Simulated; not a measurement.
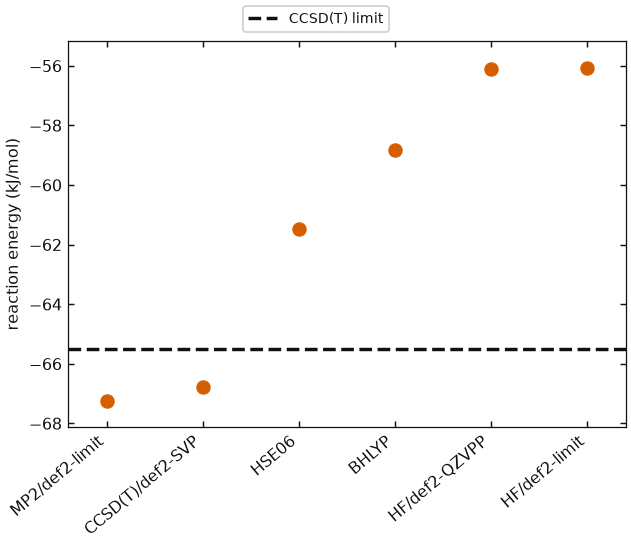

Electronic reaction energy of GeH₄Se ([GeH3][SeH]) + AlHCl₂ ([Cl][AlH][Cl]) → AlHSeCl₂ ([Cl][Al]([Cl])[SeH]) + GeH₄ ([GeH4]) (SMILES in brackets) at several levels (functionals in def2-TZVPP unless a basis is named), isolated molecules at PBE0-D4 triple-zeta geometries, minima by their frequencies, no zero-point or thermal terms. The line is frozen-core CCSD(T) at the basis limit (MP2 extrapolated from triple and quadruple zeta, plus CCSD(T) less MP2 in a smaller set). The distance of CCSD(T)/def2-SVP to the limit includes basis error.

**What range do the values span, the line included?**

From −67.2 kJ/mol (MP2/def2-limit) to −56.1 kJ/mol (HF/def2-limit).

**Give the values.**

| level | kJ/mol | less CCSD(T) limit |
| --- | --- | --- |
| MP2/def2-limit | −67.2 | −1.7 |
| CCSD(T)/def2-SVP | −66.8 | −1.3 |
| HSE06 | −61.5 | 4.0 |
| BHLYP | −58.8 | 6.7 |
| HF/def2-QZVPP | −56.1 | 9.4 |
| HF/def2-limit | −56.1 | 9.4 |
| CCSD(T) limit | −65.5 | 0.0 |

Known limits of this run: no scalar relativity up to krypton; outer-core shells are correlated without core-valence functions, which makes the correlated values less sure.
